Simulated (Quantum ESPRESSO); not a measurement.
# Complex bands of GaP (zinc blende type) under compression and tension, part 2 of 4

Aim: the equilibrium lattice constant of GaP (zinc blende type), and how gap and tunnelling decay along [001] change around it.

Quantum ESPRESSO 7.5; plane-wave DFT, PBE, GBRV ultrasoft pseudopotentials.

So far: The structure; Self-consistent run, a = 5.179 Å.

### Step 3. Complex band structure, a = 5.179 Å

Level of this step: complex band structure by pwcond; plane-wave DFT, PBE, GBRV ultrasoft pseudopotentials (Quantum ESPRESSO).

ikind = 0 solves one period of the crystal for all kz, real and complex, at each energy and k across. ewind and epsproj trim the two-dimensional plane-wave basis; nz1 sets the subslabs.

a0.cbs.in reads:

```
&inputcond
  outdir = './out'
  prefixl = 'a0.scf'
  band_file = 'a0.cbs'
  ikind = 0
  ewind = 4.0
  epsproj = 1e-05
  nz1 = 7
  energy0 = 3.5
  denergy = -0.1
/
3
  0.00000000 0.00000000 1.00000000
  0.50000000 0.00000000 1.00000000
  0.50000000 0.50000000 1.00000000
46
```

Command:

```sh
$ OMP_NUM_THREADS=1 mpirun -n 4 pwcond.x -in a0.cbs.in > a0.cbs.out
```

Log:

```text
[banner, memory and clock lines left out]
Program PWCOND v.7.5 starts

          URL

     ./out/a0.scf.save/

     IMPORTANT: XC functional enforced from input :
     Exchange-correlation= PBE
                           (   1   4   3   4   0   0   0)
     Any further DFT definition will be discarded
     Please, verify this is what you really want

     Check: negative core charge=   -0.000001
     Reading collected, re-writing distributed wavefunctions

===== INPUT FILE containing the left lead =====

     GEOMETRY:

     lattice parameter (alat)  =       6.9204  a.u.
     the volume                =     468.7101 (a.u.)^3
     the cross section         =      47.8916 (a.u.)^2
     l of the unit cell        =       1.4142 (alat)
     number of atoms/cell      =            4
     number of atomic types    =            2

     crystal axes: (cart. coord. in units of alat)
               a(1) = (  1.0000  0.0000  0.0000 )
               a(2) = (  0.0000  1.0000  0.0000 )
               a(3) = (  0.0000  0.0000  1.4142 )

   Cartesian axes

     site n.     atom                  positions (alat units)
          1        Ga     tau(  1)=(  0.0000  0.0000  1.4142  )
          2        P      tau(  2)=(  0.5000  0.0000  0.3536  )
          3        Ga     tau(  3)=(  0.5000  0.5000  0.7071  )
          4        P      tau(  4)=(  0.0000  0.5000  1.0607  )

     nr1s                      =           27
     nr2s                      =           27
     nr3s                      =           40
     nr1sx                     =           27
     nr2sx                     =           27
     nr3sx                     =           40
     nr1                       =           32
     nr2                       =           32
     nr3                       =           45
     nr1x                      =           32
     nr2x                      =           32
     nr3x                      =           45

 _______________________________
  Radii of nonlocal spheres:

     type       ibeta     ang. mom.          radius (alat units)
       Ga         1         0                    0.2633
       Ga         2         0                    0.2633
       Ga         3         1                    0.2633
       Ga         4         1                    0.2633
       Ga         5         2                    0.2633
       Ga         6         2                    0.2633
       P          1         0                    0.2174
       P          2         0                    0.2174
       P          3         1                    0.2174
       P          4         1                    0.2174
       P          5         2                    0.2174
       P          6         2                    0.2174
----- General information -----

----- Complex band structure calculation -----

     nrx                       =           27
     nry                       =           27
     nz1                       =            7

     energy0               =         3.5E+00
     denergy               =        -1.0E-01
     nenergy               =         46
     ecut2d                =         4.0E+01
     ewind                 =         4.0E+00
     epsproj               =         1.0E-05

     number of k_|| points=    3
                       cryst. coord.
        k(    1) = (   0.0000000   0.0000000), wk =   0.3333333
        k(    2) = (   0.5000000   0.0000000), wk =   0.3333333
        k(    3) = (   0.5000000   0.5000000), wk =   0.3333333
----- Information about left lead -----

     nocros                   =           18
     noins                    =           54
     norb                     =           90
     norbf                    =           90
     nrz                      =           40

      iorb      type   ibeta   ang. mom.   m       position (alat)
        1        1       1        0        1   taunew(   1)=(  0.0000  0.0000  0.0000)
        2        1       2        0        1   taunew(   2)=(  0.0000  0.0000  0.0000)
        3        1       3        1        1   taunew(   3)=(  0.0000  0.0000  0.0000)
        4        1       3        1        2   taunew(   4)=(  0.0000  0.0000  0.0000)
        5        1       3        1        3   taunew(   5)=(  0.0000  0.0000  0.0000)
        6        1       4        1        1   taunew(   6)=(  0.0000  0.0000  0.0000)
        7        1       4        1        2   taunew(   7)=(  0.0000  0.0000  0.0000)
        8        1       4        1        3   taunew(   8)=(  0.0000  0.0000  0.0000)
        9        1       5        2        1   taunew(   9)=(  0.0000  0.0000  0.0000)
       10        1       5        2        2   taunew(  10)=(  0.0000  0.0000  0.0000)
       11        1       5        2        3   taunew(  11)=(  0.0000  0.0000  0.0000)
       12        1       5        2        4   taunew(  12)=(  0.0000  0.0000  0.0000)
       13        1       5        2        5   taunew(  13)=(  0.0000  0.0000  0.0000)
       14        1       6        2        1   taunew(  14)=(  0.0000  0.0000  0.0000)
       15        1       6        2        2   taunew(  15)=(  0.0000  0.0000  0.0000)
       16        1       6        2        3   taunew(  16)=(  0.0000  0.0000  0.0000)
       17        1       6        2        4   taunew(  17)=(  0.0000  0.0000  0.0000)
       18        1       6        2        5   taunew(  18)=(  0.0000  0.0000  0.0000)
       19        2       1        0        1   taunew(  19)=(  0.5000  0.0000  0.3536)
       20        2       2        0        1   taunew(  20)=(  0.5000  0.0000  0.3536)
       21        2       3        1        1   taunew(  21)=(  0.5000  0.0000  0.3536)
       22        2       3        1        2   taunew(  22)=(  0.5000  0.0000  0.3536)
       23        2       3        1        3   taunew(  23)=(  0.5000  0.0000  0.3536)
       24        2       4        1        1   taunew(  24)=(  0.5000  0.0000  0.3536)
       25        2       4        1        2   taunew(  25)=(  0.5000  0.0000  0.3536)
       26        2       4        1        3   taunew(  26)=(  0.5000  0.0000  0.3536)
       27        2       5        2        1   taunew(  27)=(  0.5000  0.0000  0.3536)
       28        2       5        2        2   taunew(  28)=(  0.5000  0.0000  0.3536)
       29        2       5        2        3   taunew(  29)=(  0.5000  0.0000  0.3536)
       30        2       5        2        4   taunew(  30)=(  0.5000  0.0000  0.3536)
       31        2       5        2        5   taunew(  31)=(  0.5000  0.0000  0.3536)
       32        2       6        2        1   taunew(  32)=(  0.5000  0.0000  0.3536)
       33        2       6        2        2   taunew(  33)=(  0.5000  0.0000  0.3536)
       34        2       6        2        3   taunew(  34)=(  0.5000  0.0000  0.3536)
       35        2       6        2        4   taunew(  35)=(  0.5000  0.0000  0.3536)
       36        2       6        2        5   taunew(  36)=(  0.5000  0.0000  0.3536)
       37        1       1        0        1   taunew(  37)=(  0.5000  0.5000  0.7071)
       38        1       2        0        1   taunew(  38)=(  0.5000  0.5000  0.7071)
       39        1       3        1        1   taunew(  39)=(  0.5000  0.5000  0.7071)
       40        1       3        1        2   taunew(  40)=(  0.5000  0.5000  0.7071)
       41        1       3        1        3   taunew(  41)=(  0.5000  0.5000  0.7071)
       42        1       4        1        1   taunew(  42)=(  0.5000  0.5000  0.7071)
       43        1       4        1        2   taunew(  43)=(  0.5000  0.5000  0.7071)
       44        1       4        1        3   taunew(  44)=(  0.5000  0.5000  0.7071)
       45        1       5        2        1   taunew(  45)=(  0.5000  0.5000  0.7071)
       46        1       5        2        2   taunew(  46)=(  0.5000  0.5000  0.7071)
       47        1       5        2        3   taunew(  47)=(  0.5000  0.5000  0.7071)
       48        1       5        2        4   taunew(  48)=(  0.5000  0.5000  0.7071)
       49        1       5        2        5   taunew(  49)=(  0.5000  0.5000  0.7071)
       50        1       6        2        1   taunew(  50)=(  0.5000  0.5000  0.7071)
       51        1       6        2        2   taunew(  51)=(  0.5000  0.5000  0.7071)
       52        1       6        2        3   taunew(  52)=(  0.5000  0.5000  0.7071)
       53        1       6        2        4   taunew(  53)=(  0.5000  0.5000  0.7071)
       54        1       6        2        5   taunew(  54)=(  0.5000  0.5000  0.7071)
       55        2       1        0        1   taunew(  55)=(  0.0000  0.5000  1.0607)
       56        2       2        0        1   taunew(  56)=(  0.0000  0.5000  1.0607)
       57        2       3        1        1   taunew(  57)=(  0.0000  0.5000  1.0607)
       58        2       3        1        2   taunew(  58)=(  0.0000  0.5000  1.0607)
       59        2       3        1        3   taunew(  59)=(  0.0000  0.5000  1.0607)
       60        2       4        1        1   taunew(  60)=(  0.0000  0.5000  1.0607)
       61        2       4        1        2   taunew(  61)=(  0.0000  0.5000  1.0607)
       62        2       4        1        3   taunew(  62)=(  0.0000  0.5000  1.0607)
       63        2       5        2        1   taunew(  63)=(  0.0000  0.5000  1.0607)
       64        2       5        2        2   taunew(  64)=(  0.0000  0.5000  1.0607)
       65        2       5        2        3   taunew(  65)=(  0.0000  0.5000  1.0607)
       66        2       5        2        4   taunew(  66)=(  0.0000  0.5000  1.0607)
       67        2       5        2        5   taunew(  67)=(  0.0000  0.5000  1.0607)
       68        2       6        2        1   taunew(  68)=(  0.0000  0.5000  1.0607)
       69        2       6        2        2   taunew(  69)=(  0.0000  0.5000  1.0607)
       70        2       6        2        3   taunew(  70)=(  0.0000  0.5000  1.0607)
       71        2       6        2        4   taunew(  71)=(  0.0000  0.5000  1.0607)
       72        2       6        2        5   taunew(  72)=(  0.0000  0.5000  1.0607)
       73        1       1        0        1   taunew(  73)=(  0.0000  0.0000  1.4142)
       74        1       2        0        1   taunew(  74)=(  0.0000  0.0000  1.4142)
       75        1       3        1        1   taunew(  75)=(  0.0000  0.0000  1.4142)
       76        1       3        1        2   taunew(  76)=(  0.0000  0.0000  1.4142)
       77        1       3        1        3   taunew(  77)=(  0.0000  0.0000  1.4142)
       78        1       4        1        1   taunew(  78)=(  0.0000  0.0000  1.4142)
       79        1       4        1        2   taunew(  79)=(  0.0000  0.0000  1.4142)
       80        1       4        1        3   taunew(  80)=(  0.0000  0.0000  1.4142)
       81        1       5        2        1   taunew(  81)=(  0.0000  0.0000  1.4142)
       82        1       5        2        2   taunew(  82)=(  0.0000  0.0000  1.4142)
       83        1       5        2        3   taunew(  83)=(  0.0000  0.0000  1.4142)
       84        1       5        2        4   taunew(  84)=(  0.0000  0.0000  1.4142)
       85        1       5        2        5   taunew(  85)=(  0.0000  0.0000  1.4142)
       86        1       6        2        1   taunew(  86)=(  0.0000  0.0000  1.4142)
       87        1       6        2        2   taunew(  87)=(  0.0000  0.0000  1.4142)
       88        1       6        2        3   taunew(  88)=(  0.0000  0.0000  1.4142)
       89        1       6        2        4   taunew(  89)=(  0.0000  0.0000  1.4142)
       90        1       6        2        5   taunew(  90)=(  0.0000  0.0000  1.4142)
 ngper, shell number =          145          23
 ngper, n2d =          145         121
---  E-Ef =    3.5000000  k =    0.0000000   0.0000000
---  ie =          1  ik =          1
 Nchannels of the left tip =            1
 Right moving states:
   k1(2pi/a)   k2(2pi/a)   E-Ef (eV)
   0.4398322   0.0000000   3.5000000
 Left moving states:
   k1(2pi/a)   k2(2pi/a)   E-Ef (eV)
  -0.4398302  -0.0000000   3.5000000

---  E-Ef =    3.4000000  k =    0.0000000   0.0000000
---  ie =          2  ik =          1
 Nchannels of the left tip =            3
 Right moving states:
   k1(2pi/a)   k2(2pi/a)   E-Ef (eV)
   0.1014820   0.0000000   3.4000000
  -0.1650067  -0.0000000   3.4000000
   0.4254109   0.0000000   3.4000000
 Left moving states:
   k1(2pi/a)   k2(2pi/a)   E-Ef (eV)
  -0.1014858   0.0000000   3.4000000
   0.1650102  -0.0000000   3.4000000
  -0.4254089  -0.0000000   3.4000000
[... further energies and points left out ...]
---  E-Ef =   -0.9000000  k =    0.5000000   0.5000000
---  ie =         45  ik =          3
 Nchannels of the left tip =            0
 Right moving states:
   k1(2pi/a)   k2(2pi/a)   E-Ef (eV)
 Left moving states:
   k1(2pi/a)   k2(2pi/a)   E-Ef (eV)

---  E-Ef =   -1.0000000  k =    0.5000000   0.5000000
---  ie =         46  ik =          3
 Nchannels of the left tip =            0
 Right moving states:
   k1(2pi/a)   k2(2pi/a)   E-Ef (eV)
 Left moving states:
   k1(2pi/a)   k2(2pi/a)   E-Ef (eV)

Note: The following floating-point exceptions are signalling: IEEE_UNDERFLOW_FLAG IEEE_DENORMAL
Note: The following floating-point exceptions are signalling: IEEE_UNDERFLOW_FLAG IEEE_DENORMAL
Note: The following floating-point exceptions are signalling: IEEE_UNDERFLOW_FLAG IEEE_DENORMAL
Note: The following floating-point exceptions are signalling: IEEE_UNDERFLOW_FLAG IEEE_DENORMAL
```

Wall time 1.9 min (4 MPI ranks of Intel Xeon Platinum 8375C at 2.90GHz (Ice Lake), shared host); peak memory 0.33 GiB; 7.6 min of CPU time.

This step gave:

* peak of the smallest κ at the zone centre: 0.174 Å⁻¹
* energy of the peak at the zone centre: 1.1 eV

K across = (0, 0) in the cell's reciprocal vectors; values within 0.0025 1/Å of each other count once, columns are sorted by size at each energy, a dash where no further value was kept. The Im kz of the slowest decaying states by energy, zero at the highest filled level of the SCF mesh:

```csv
energy (eV),decay 1 (Å⁻¹),decay 2 (Å⁻¹),decay 3 (Å⁻¹)
-1.0000,0.76,1.60,2.00
-0.8000,0.726,1.59,1.98
-0.5000,0.671,1.57,1.94
-0.3000,0.633,1.56,1.92
0.0000,0.006,0.011,0.57
0.2000,0.09,0.124,0.524
0.5000,0.134,0.185,0.447
0.7000,0.152,0.21,0.388
1.0000,0.17,0.235,0.273
1.2000,0.146,0.178,0.246
1.5000,0.088,0.183,0.256
1.7000,0.182,0.259,1.42
2.0000,0.176,0.257,1.40
2.2000,0.168,0.253,1.38
2.5000,0.147,0.241,1.36
2.7000,0.127,0.229,1.34
3.0000,0.073,0.204,1.32
3.2000,0.182,1.30,1.52
3.5000,0.02,0.134,1.28
```

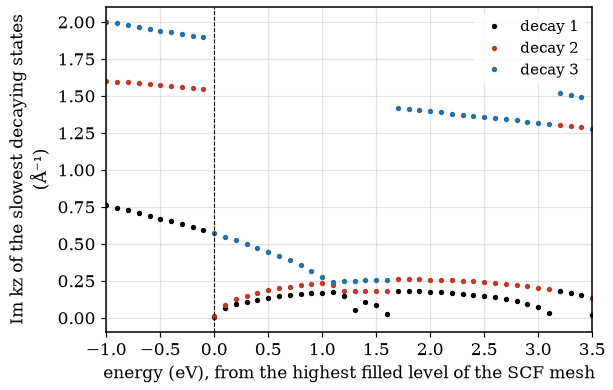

Im kz of the slowest decaying states, plotted against energy.

K across = (1/2, 0) in the cell's reciprocal vectors; values within 0.0025 1/Å of each other count once, columns are sorted by size at each energy, a dash where no further value was kept. Im kz of the slowest decaying states against energy, zero at the highest filled level of the SCF mesh:

```csv
energy (eV),decay 1 (Å⁻¹),decay 2 (Å⁻¹),decay 3 (Å⁻¹)
-1.000,0.127,0.483,1.09
-0.500,0.178,0.588,1.03
0.000,0.202,0.623,0.96
0.500,0.208,0.631,0.89
1.000,0.197,0.621,0.815
1.500,0.165,0.599,0.734
2.000,0.084,0.567,0.644
2.500,0.524,0.538,1.71
3.000,0.392,0.47,1.67
3.500,0.179,0.4,1.63
```

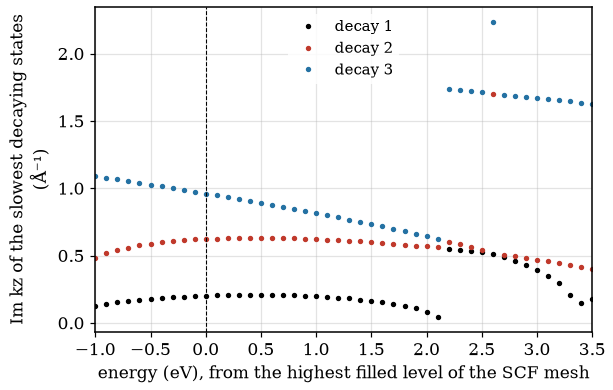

Im kz of the slowest decaying states against energy.

K across = (1/2, 1/2) in the cell's reciprocal vectors; values within 0.0025 1/Å of each other count once, columns are sorted by size at each energy, a dash where no further value was kept. Im kz of the slowest decaying states against energy, zero at the highest filled level of the SCF mesh:

```csv
energy (eV),decay 1 (Å⁻¹),decay 2 (Å⁻¹),decay 3 (Å⁻¹)
-1.0000,0.294,0.303,1.84
-0.8000,0.289,0.3,1.84
-0.5000,0.278,0.293,1.82
-0.3000,0.268,0.285,1.81
0.0000,0.25,0.271,1.80
0.2000,0.234,0.259,1.79
0.5000,0.205,0.236,1.77
0.7000,0.18,0.217,1.76
1.0000,0.13,0.182,1.75
1.2000,0.074,0.151,1.74
1.5000,0.079,1.72,1.90
1.7000,1.71,1.88,2.05
2.0000,1.69,1.86,2.01
2.2000,1.68,1.85,1.99
2.5000,1.67,1.83,1.96
2.7000,1.65,1.82,1.94
3.0000,1.64,1.80,1.91
3.2000,1.62,1.78,1.89
3.5000,1.60,1.76,1.86
```

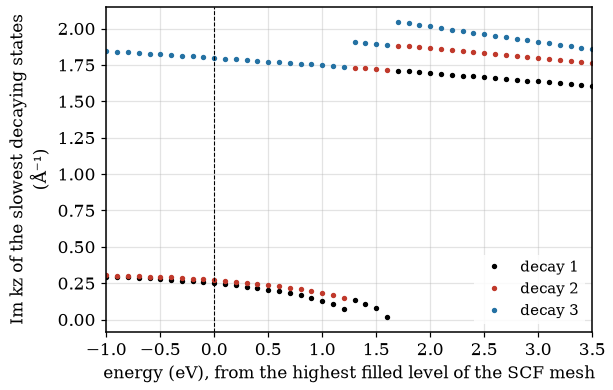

Im kz of the slowest decaying states, plotted against energy.

### Step 4. Ground state, a = 5.262 Å

a1.scf.in reads:

```
&control
  prefix = 'a1.scf'
  outdir = './out'
  pseudo_dir = './pseudo'
  calculation = 'scf'
  tprnfor = .true.
/
&system
  ibrav = 0
  nat = 4
  ntyp = 2
  ecutwfc = 40
  ecutrho = 200
  occupations = 'fixed'
  nbnd = 28
/
&electrons
  conv_thr = 1e-09
  mixing_beta = 0.6
  electron_maxstep = 120
/
ATOMIC_SPECIES
  Ga  69.7230  ga_pbe_v1.4.uspp.F.UPF
  P   30.9738  p_pbe_v1.5.uspp.F.UPF
CELL_PARAMETERS angstrom
  3.72079588260361 0.00000000000000 0.00000000000000
  0.00000000000000 3.72079588260361 0.00000000000000
  0.00000000000000 0.00000000000000 5.26200000000000
ATOMIC_POSITIONS crystal
  Ga  0.000000000000 0.000000000000 0.000000000000
  P   0.500000000000 0.000000000000 0.250000000000
  Ga  0.500000000000 0.500000000000 0.500000000000
  P   0.000000000000 0.500000000000 0.750000000000
K_POINTS automatic
  6 6 6 0 0 0
```

Command:

```sh
$ OMP_NUM_THREADS=1 mpirun -n 4 pw.x -nk 4 -in a1.scf.in > a1.scf.out
```

Log:

```text
[banner, memory and clock lines left out]
Program PWSCF v.7.5 starts
[...]
Message from routine setup:
[...]
number of electrons       =        48.00
     number of Kohn-Sham states=           28
     kinetic-energy cutoff     =      40.0000  Ry
     charge density cutoff     =     200.0000  Ry
[...]
number of k points=    40
[...]
Dense  grid:    23493 G-vectors     FFT dimensions: (  32,  32,  45)
[...]
Starting wfcs are   32 randomized atomic wfcs
[...]
estimated scf accuracy    <      14.34047488 Ry
[...]
estimated scf accuracy    <       8.81451988 Ry
[...]
estimated scf accuracy    <       0.72175746 Ry
[...]
estimated scf accuracy    <       0.12584747 Ry
[...]
estimated scf accuracy    <       0.00029963 Ry
[...]
estimated scf accuracy    <       0.00025849 Ry
[...]
estimated scf accuracy    <       0.00008881 Ry
[...]
estimated scf accuracy    <       0.00000036 Ry
[...]
estimated scf accuracy    <       0.00000151 Ry
[...]
estimated scf accuracy    <       0.00000019 Ry
[...]
highest occupied, lowest unoccupied level (ev):     9.2093   10.5982
!    total energy              =    -861.81119374 Ry
     estimated scf accuracy    <          2.4E-10 Ry
[...]
one-electron contribution =    -770.32019294 Ry
     hartree contribution      =     404.35957605 Ry
     xc contribution           =    -109.25060262 Ry
     ewald contribution        =    -386.59997423 Ry
     convergence has been achieved in  11 iterations
[...]
Total force =     0.000005     Total SCF correction =     0.000008
[...]
```

Elapsed: 11 s, on 4 MPI ranks; peak memory 0.36 GiB; 41 s of CPU time.

Numbers from this step:

| Quantity | Value |
| --- | --- |
| free energy | -11725.5386 eV |
| valence top, on the run's zero | 9.209 eV |
| conduction bottom, on the run's zero | 10.60 eV |
| gap by band count | 1.389 eV |

### Step 5. Complex bands with pwcond.x, a = 5.262 Å

a1.cbs.in, as its differences from the input of step 3:

```diff
@@ -2,4 +2,4 @@
   outdir = './out'
-  prefixl = 'a0.scf'
-  band_file = 'a0.cbs'
+  prefixl = 'a1.scf'
+  band_file = 'a1.cbs'
   ikind = 0
```

Command:

```sh
$ OMP_NUM_THREADS=1 mpirun -n 4 pwcond.x -in a1.cbs.in > a1.cbs.out
```

Log:

```text
[banner, memory and clock lines left out]
Program PWCOND v.7.5 starts
[citation notice left out]

[...]
./out/a1.scf.save/

     IMPORTANT: XC functional enforced from input :
     Exchange-correlation= PBE
                           (   1   4   3   4   0   0   0)
     Any further DFT definition will be discarded
     Please, verify this is what you really want

     Check: negative core charge=   -0.000001
     Reading collected, re-writing distributed wavefunctions

===== INPUT FILE containing the left lead =====

     GEOMETRY:

[...]
0.4222358   0.0000000   3.4000000
 Left moving states:
   k1(2pi/a)   k2(2pi/a)   E-Ef (eV)
  -0.4222358   0.0000000   3.4000000
[... further energies and points left out ...]
---  E-Ef =   -0.9000000  k =    0.5000000   0.5000000
---  ie =         45  ik =          3
 Nchannels of the left tip =            0
 Right moving states:
   k1(2pi/a)   k2(2pi/a)   E-Ef (eV)
 Left moving states:
   k1(2pi/a)   k2(2pi/a)   E-Ef (eV)

---  E-Ef =   -1.0000000  k =    0.5000000   0.5000000
---  ie =         46  ik =          3
 Nchannels of the left tip =            0
 Right moving states:
   k1(2pi/a)   k2(2pi/a)   E-Ef (eV)
 Left moving states:
   k1(2pi/a)   k2(2pi/a)   E-Ef (eV)

[...]
```

Wall time 1.7 min (4 MPI ranks); peak memory 0.3 GiB.

Read from the output:

- peak of the smallest κ at the zone centre: 0.161 Å⁻¹
- energy of the peak at the zone centre: 1.2 eV

(Continued in part 3 of 4.)

[Logs are printed without paths, hosts, clocks, repeated set-up lines and the standing remarks that a program may print on its own settings, such as how far it seeks lower states.]

[Hosts, paths, dates, database ids (printed as entryN), source tags and the programs' standing remarks are cut or masked in the printed files.]

[Maps of the electrostatic potential energy from the unnamed code leave out the sawtooth potential of an applied field or a dipole correction, so their vacuum need not be flat; planar profiles and work functions include it.]
